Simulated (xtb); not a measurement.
## GeB₂NH₇: property calculation

The run: property calculation of GeB₂NH₇, SMILES B[N](B)[GeH3]. Method and program: GFN2-xTB (xtb 6.7.1).

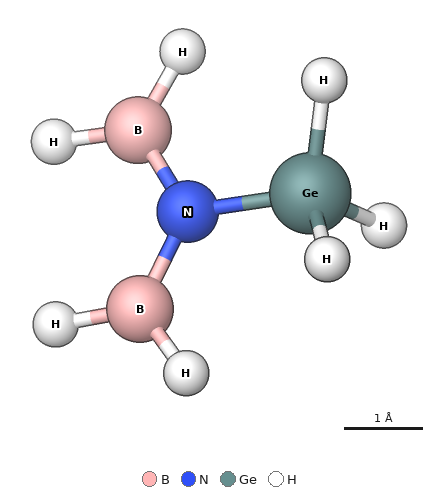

**Figure 1.** The structure (ball-and-stick view, seen at a tilt). Sticks mark near contacts. Bond lengths as drawn: B–H 1.17 to 1.18 Å, B–N 1.42 Å, Ge–H 1.50 Å and Ge–N 1.68 Å.

### Input (mol.json)
```
{"schema_name": "qcschema_molecule", "schema_version": 2, "symbols": ["B", "N", "B", "Ge", "H", "H", "H", "H", "H", "H", "H"], "geometry": [-1.30707065, 2.04959318, 1.42421288, -0.12183442, -0.05289721, 0.26322184, -0.45034441, -2.56343616, 1.13362969, 1.65420956, 0.44538955, -2.32714103, -0.95359738, 4.07840314, 0.59269559, -2.61345722, 1.75239595, 3.18107236, 0.57793116, -4.21581269, 0.06355338, -1.7241521, -2.96560768, 2.89419304, 3.62933241, -1.58015119, -2.44848035, -0.00368497, 0.3125418, -4.62922429, 2.81746827, 3.0194044, -2.12376871], "molecular_charge": 0, "molecular_multiplicity": 1}
```

Hardware: 1 thread of Arm Neoverse V2, 24 GiB of memory available, shared host.

Launched with:
```bash
xtb mol.json --fod --gfn2 --json --pop > run.log 2> xtb.err
```

### What the program printed
```
* xtb version 6.7.1
########################################################################
[ERROR] Program stopped due to fatal error
-2- reading geometry input 'mol.json' failed
-1- JSON support not enabled
########################################################################
```

### Standard error
```
ERROR STOP
Error termination. Backtrace:
abnormal termination of xtb
```

### Outcome

| quantity | value |
| --- | --- |
| outcome | refused by the program |

The program refused the input.

Timing: the xtb run behind this (11 atoms in its input) lasted 0.02 s of wall time on one thread of Arm Neoverse V2. The machine was shared with other jobs, which can slow a run.
